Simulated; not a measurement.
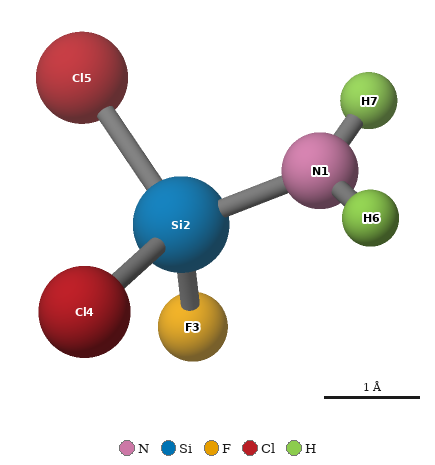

Figure 1. The input geometry of run 1 (ball-and-stick view, seen at a tilt; atoms are numbered from 1 in the order of the input). Bond lengths as drawn: Cl–Si 2.03 Å, F–Si 1.58 Å, H–N 1.01 Å and N–Si 1.68 Å.

## SiNH2Cl2F: one change and its effect

System: SiNH2Cl2F, SMILES N[Si](F)(Cl)Cl.
Method of run 1: RKS PBE0-D4/def2-TZVPP.

The geometry comes from this level: PBE0-D4/def2-TZVP. Text and figures count atoms from 1; the logs count them from 0 in places.

## Input file, run 1
```yaml
crystal:
  periodic: [false, false, false]
  atoms:
    - {symbol: N, position_ang: [-1.058957, 0.085790, 0.191689]}
    - {symbol: Si, position_ang: [0.586455, -0.079414, -0.080268]}
    - {symbol: F, position_ang: [1.377950, -0.829488, 1.069657]}
    - {symbol: Cl, position_ang: [0.881951, -1.181429, -1.756199]}
    - {symbol: Cl, position_ang: [1.429731, 1.759226, -0.216615]}
    - {symbol: H, position_ang: [-1.715346, -0.648844, -0.008655]}
    - {symbol: H, position_ang: [-1.440586, 0.826159, 0.754592]}
basis:
  gaussian: {orbitals: def2-TZVPP}
hamiltonian: {xc: pbe0, dispersion: d4}
output: {orbitals: {seedname: orbitals}}
```

Hardware: 4 CPU threads, shared host.

## Output (run 1)
```
Functional definition: PBE0
  parameter a = 0.25
  parameter kappa = 0.804
  parameter beta = 0.06672455060314922
  exchange = (1 - a)*pbe_x(kappa = kappa, mu = beta*pi^2/3) + a*exact_x
  correlation = pbe_c(beta = beta)
1370 factors; their error is unknown
mean field evaluation 1: about -37148.5123 eV, gradient 6.4e1 eV
mean field evaluation 2: about -37141.4552 eV, gradient 8.5e1 eV
mean field evaluation 4: about -37155.3529 eV, gradient 2.6e0 eV
mean field evaluation 8: about -37155.3632 eV, gradient 2.7e-2 eV
mean field evaluation 16: about -37155.4579 eV, gradient 2.1e-5 eV
mean field -37155.45786006 eV, -1365.4378914833 hartree, gradient 2.1e-5 eV, S^2 0.000000; 0 other end points of the search recorded, 0 dependent functions left out
reference -37155.45788765 eV, -1365.4378924974 hartree; 33, 33 occupied and 183, 183 virtual orbitals, 1370 factors
Total energy: -37155.64422677 eV, -1365.4447403334 hartree
```

For run 2 the input was changed thus:
```diff
-  gaussian: {orbitals: def2-TZVPP}
+  gaussian: {orbitals: "def2-QZVPP.json"}
```

How does run 2 compare with run 1?

The total energy of run 2 is 29.1 kcal/mol lower, which measures the change of settings and not a stability. The LUMO goes from 0.48 to 0.12 eV. The basis functions go from 216 to 384.

## Output (run 2)
```
Functional definition: PBE0
  parameter a = 0.25
  parameter kappa = 0.804
  parameter beta = 0.06672455060314922
  exchange = (1 - a)*pbe_x(kappa = kappa, mu = beta*pi^2/3) + a*exact_x
  correlation = pbe_c(beta = beta)
1595 factors; their error is unknown
mean field evaluation 1: about -37149.3096 eV, gradient 6.6e1 eV
mean field evaluation 2: about -37141.0907 eV, gradient 8.9e1 eV
mean field evaluation 4: about -37156.6652 eV, gradient 3.1e0 eV
mean field evaluation 8: about -37156.6813 eV, gradient 4.2e-2 eV
mean field evaluation 16: about -37156.7178 eV, gradient 4.6e-5 eV
mean field -37156.71782247 eV, -1365.4841942478 hartree, gradient 4.6e-5 eV, S^2 0.000000; 0 other end points of the search recorded, 0 dependent functions left out
reference -37156.71785391 eV, -1365.4841954033 hartree; 33, 33 occupied and 351, 351 virtual orbitals, 1595 factors
Total energy: -37156.90419302 eV, -1365.4910432394 hartree
```

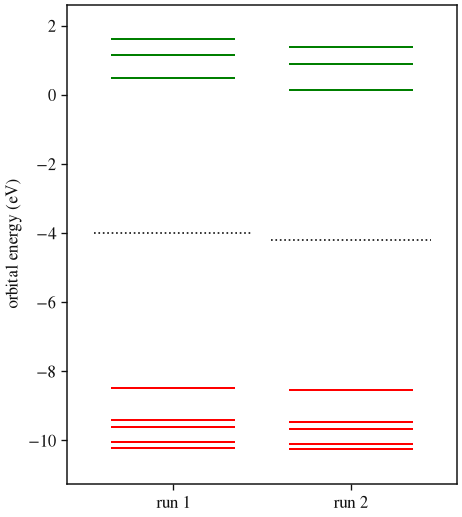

Figure 2. The five highest filled and three lowest empty orbital energies of the two runs; the dotted lines part filled from empty levels. The HOMO–LUMO gap is 8.96 eV in run 1 and 8.65 eV in run 2.

## The two runs side by side

```csv
quantity,run 1,run 2
outcome,converged,converged
total energy (hartree),−1365.444740,−1365.491043
HOMO (eV),−8.48,−8.53
LUMO (eV),0.48,0.12
basis functions,216,384
wall time (shared host),1.4 s,3.5 s
```
